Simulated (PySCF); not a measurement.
# C$_{4}$H$_{6}$N$_{2}$OSi, SMILES `N#CCCO[SiH2]C#N`: electronic structure

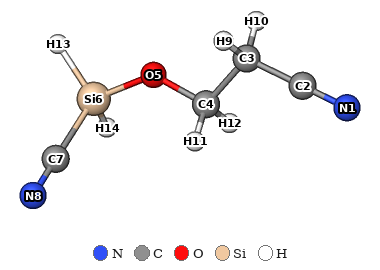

The molecule, with its atoms numbered as below. No frequency check shows the geometry to be a minimum.

Cartesian coordinates (Å):

```
N1      -4.0930    0.8665   -0.3488
C2      -3.1854    0.3000    0.0515
C3      -2.0362   -0.4141    0.5435
C4      -0.7830   -0.0668   -0.2685
O5       0.2862   -0.8193    0.2211
Si6      1.8496   -0.8735   -0.1903
C7       2.6471    0.8078    0.0451
N8       3.1183    1.8416    0.1913
H9      -1.8758   -0.1574    1.5943
H10     -2.2283   -1.4887    0.4747
H11     -0.5622    1.0039   -0.1798
H12     -0.9486   -0.2958   -1.3285
H13      2.3368   -1.8047    0.8102
H14      2.0615   -1.1918   -1.6030
```

### 1. Bonding charge

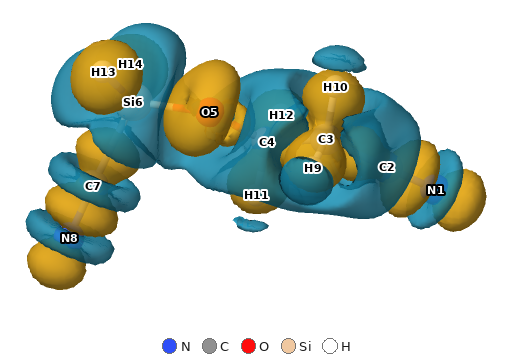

Deformation density (molecule less spherical, spin-averaged free atoms at the same positions), surfaces at ±0.04 e/Å³; yellow: gain, teal: loss.

PySCF calculation, r2SCAN/def2-SVPD, gas phase; geometry: GFN2-xTB.

Q: How much density has each bond gained at its critical point, relative to the free atoms?

A: The five largest and four smallest: C7–N8: +0.91 e/Å³ at the bond critical point (bond length 1.15 Å). N1–C2: +0.89 e/Å³ at the bond critical point (bond length 1.14 Å). C4–H11: +0.73 e/Å³ at the bond critical point (bond length 1.10 Å). C4–H12: +0.73 e/Å³ at the bond critical point (bond length 1.10 Å). C3–H9: +0.67 e/Å³ at the bond critical point (bond length 1.09 Å). Si6–H14: +0.20 e/Å³ at the bond critical point (bond length 1.46 Å). Si6–C7: +0.08 e/Å³ at the bond critical point (bond length 1.88 Å); up to 0.6 Å beside the axis the gain reaches +0.41 e/Å³. C4–O5: +0.04 e/Å³ at the bond critical point (bond length 1.40 Å); up to 0.6 Å beside the axis the gain reaches +0.28 e/Å³. O5–Si6: +0.03 e/Å³ at the bond critical point (bond length 1.62 Å); up to 0.6 Å beside the axis the gain reaches +0.32 e/Å³. In all, 3.4 electrons gather in the regions of gain relative to the promolecule. A small or negative value marks a very polar bond, one between electron-rich atoms, whose free-atom densities already overlap strongly, a long bond to a heavier atom, or a closed-shell contact such as a hydrogen bond.

Q: Where do the Hirshfeld charges lie?

A: The highest Hirshfeld charge is on Si6 (+0.46 e), the lowest on N1 (−0.23 e).

| atom | charge (e) |
| --- | --- |
| N1 | −0.23 |
| C2 | +0.08 |
| C3 | −0.03 |
| C4 | +0.04 |
| O5 | −0.21 |
| Si6 | +0.46 |
| C7 | −0.03 |
| N8 | −0.19 |
| H9 | +0.07 |
| H10 | +0.07 |
| H11 | +0.05 |
| H12 | +0.05 |
| H13 | −0.06 |
| H14 | −0.06 |

### 2. Electrostatic potential

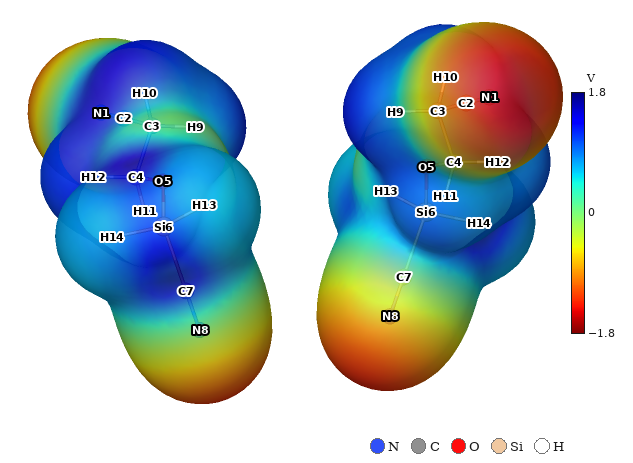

Electrostatic potential on the surface of electron density 0.001 a.u. (back view left, front view right).

Q: Where are the extremes of the potential on the surface?

A: Highest: 1.72 V, off the Si6–C7 bond (2.0 to 2.2 Å from its atoms). Further maxima include 1.49 V, off the Si6–H13 bond (2.0 Å from its atoms); 1.32 V, 1.3 Å from H10. Lowest: −1.55 V, 1.9 Å from N1. Further minima include −1.37 V, 1.9 Å from N8; −0.04 V, 1.8 Å from O5. The surface is sampled at points, so like sites can differ by a few per cent and only the strongest of them is named.

### 3. Excited states

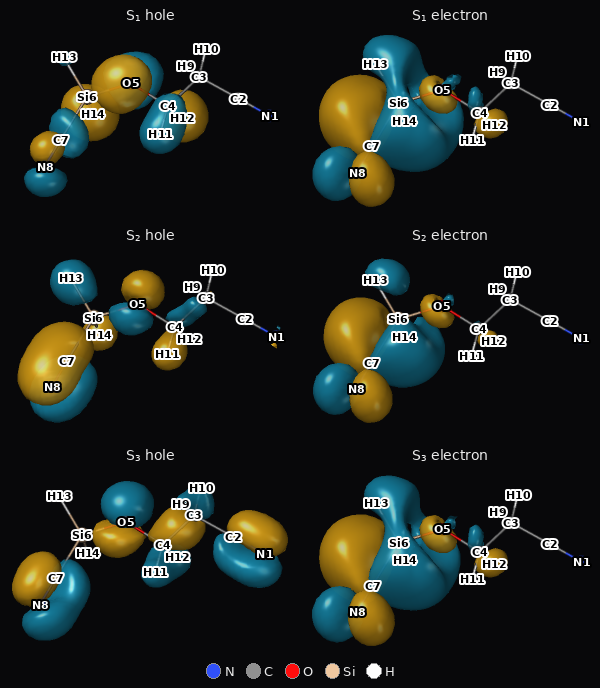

Leading natural transition orbitals (full linear response singlet states).

Computed with PySCF, B3LYP/cc-pVDZ, geometry: GFN2-xTB. Without diffuse functions Rydberg states are missing, so the states' numbers hold for this basis only.

Q: Describe these excited states.

A: By state:
- S₁: 6.58 eV (188 nm), f = 0.002 (very weak); the leading pair carries 100 %; hole on O5 (46 %), C4 (10 %) and Si6 (10 %), electron on Si6 (36 %), N8 (21 %) and C7 (19 %); their centroids lie 1.7 Å apart.
- S₂: 6.81 eV (182 nm), f = 0.004; the leading pair carries 97 %; hole on N8 (39 %), C7 (29 %) and O5 (11 %), electron on Si6 (30 %), N8 (27 %) and C7 (25 %); their centroids lie 0.5 Å apart.
- S₃: 7.17 eV (173 nm), f = 0.011, charge transfer, whose energy this functional puts too low; the leading pair carries 96 %; hole on O5 (25 %), N8 (17 %) and C7 (13 %), electron on Si6 (34 %), N8 (23 %) and C7 (21 %); their centroids lie 2.2 Å apart.

### 4. In an electric field

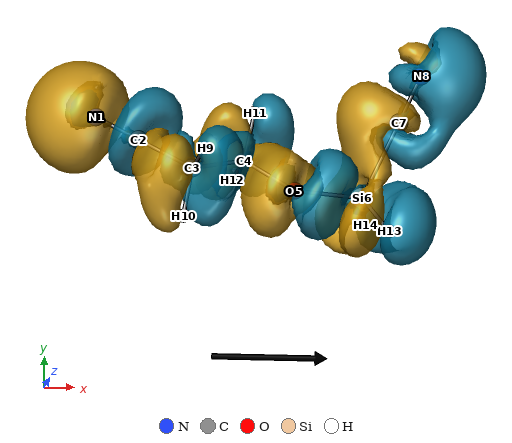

Change of the electron density in a uniform field of 0.21 V/Å along +x (arrow), surfaces at ±0.001 e/Å³ (yellow: gain, teal: loss).

Method: LDA (SVWN)/6-31+G*; geometry: GFN2-xTB; program: PySCF. The basis has diffuse s and p functions alone, which still leaves polarisabilities too small, most of all across bonds.

Q: How large is the response?

A: The induced dipole is 0.99 D (along the field); α along this axis, from the fields in both directions, is 97 bohr³ (14.4 Å³).

Q: Which atoms gain and lose the most charge?

A: Electrons gather most on N1 (Hirshfeld charge changes by −0.020 e) and leave N8 most (+0.012 e); 0.076 electrons are displaced in all.

### 5. Localised orbitals

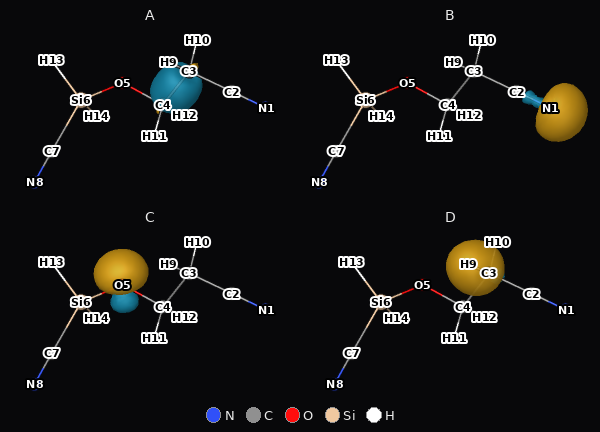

Pipek–Mezey orbitals, occupied; each surface holds about 70 % of the orbital's density. Energies are diagonal elements of the Fock matrix.

PySCF calculation, CAM-B3LYP/def2-SVPD, gas phase; geometry: GFN2-xTB.

Q: Name the orbitals, with their atomic make-up and energies.

A: By panel:
- A: σ bond C3–C4 (C3 50 %, C4 48 %; −17.7 eV)
- B: lone pair on N1 (sp1-type) (N1 99 %; −13.1 eV)
- C: lone pair on O5 (sp3.2-type) (O5 96 %; −14.9 eV)
- D: σ bond C3–H9 (C3 56 %, H9 42 %; −16.4 eV)

Q: Which has the smallest and which the largest spatial spread?

A: Smallest: B (0.79 Å); largest: D (0.86 Å).

Q: How do all the valence pairs divide up?

A: 21 pairs: 13 σ bonds, 4 lone pairs and 4 two-centre π bonds.

Cost: 4 timed runs behind this (inputs of 14 atoms) took 76 s to 21 min of wall time each, on one thread of AMD EPYC (Zen 3). The hosts were shared with other jobs.
